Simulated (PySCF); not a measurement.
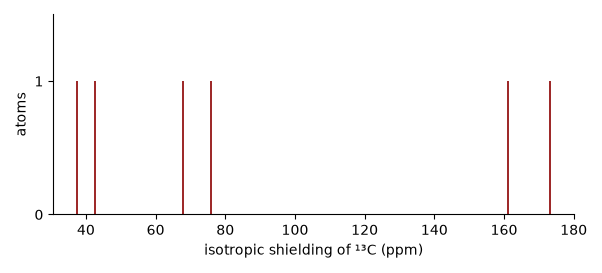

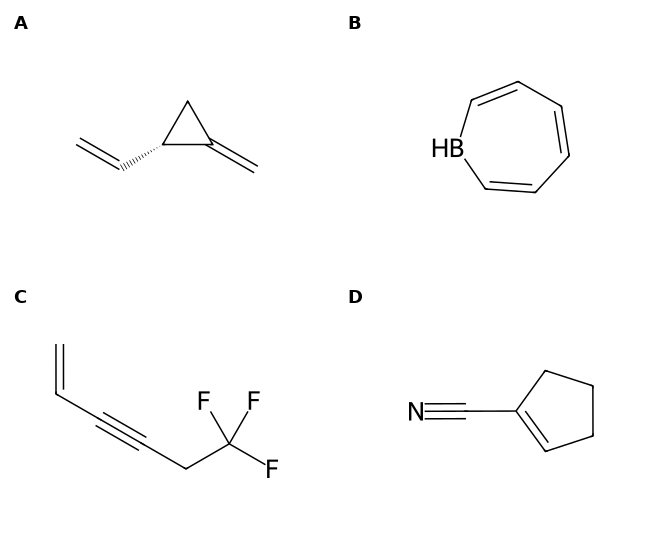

The sticks are computed shieldings of one of the molecules, for one fixed geometry (GFN2-xTB) with near-equal lines merged to their mean. Low shielding means a high chemical shift. Method: GIAO PBE0/pcSseg-1 NMR shielding, non-relativistic, gas phase (PySCF 2.14.0).

Match the spectrum to a structure.

A, `C=C[C@@H]1CC1=C`. Its 6 C atoms give lines at 37.4, 42.6, 67.8, 75.8, 161.1, 173.2 ppm.

Timing: 4 timed runs behind this (PBE0/pcSseg-1 NMR shielding; inputs of 14 atoms) took 11 to 19 s of wall time each, on one thread of Arm Neoverse V2. The hosts were shared, so the times are rough.
